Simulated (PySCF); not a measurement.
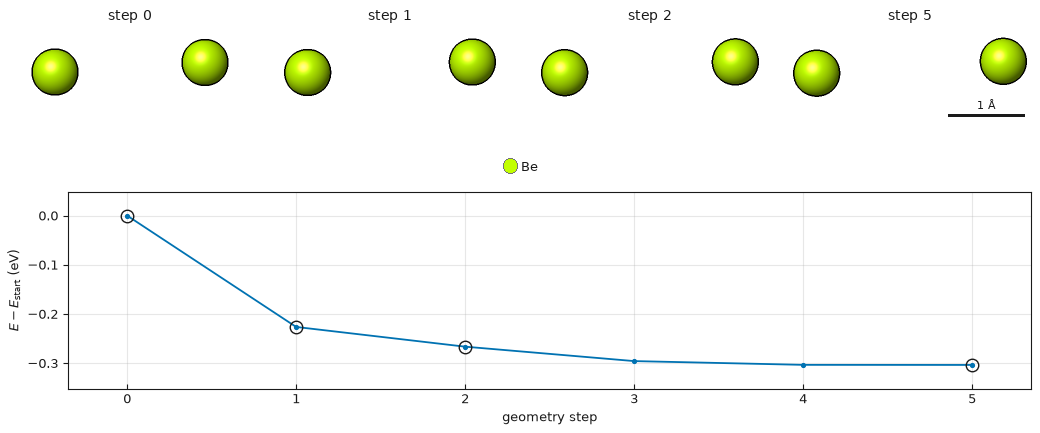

Frames of a relaxation of Be2, marked on the history of the run. Style: ball-and-stick. Shown at a tilt.

The start comes from GFN2-xTB. Its atoms were then displaced at random by about 0.01 Å.

Level of theory: PySCF 2.14.0, density-fitted response routines, PBE0-D3(BJ)/def2-TZVP geometry optimisation, gas phase. 

> What happens along the run?

The energy falls by 0.304 eV in 5 geometry steps. The largest moves after the best rigid fit, 0.25 Å, are those of Be atoms. Near-neighbour distances that change, for instance: Be–Be 2.071 → 2.577 Å. From step 0 to 1: Be atoms move most (0.10 Å), energy −0.226 eV. From step 1 to 2: Be atoms move most (0.04 Å), energy −0.040 eV. From step 2 to 5: Be atoms move most (0.11 Å), energy −0.037 eV.

| step | E − E(0), eV |
| --- | --- |
| 0 | 0.0000 |
| 1 | -0.2263 |
| 2 | -0.2664 |
| 3 | -0.2957 |
| 4 | -0.3034 |
| 5 | -0.3036 |

The PBE0-D3(BJ)/def2-TZVP geometry optimisation behind this (2 atoms in its input) needed 3.1 s on one thread of Arm Neoverse N1, with a peak memory of 0.24 GiB. The host was shared, so the time is rough.
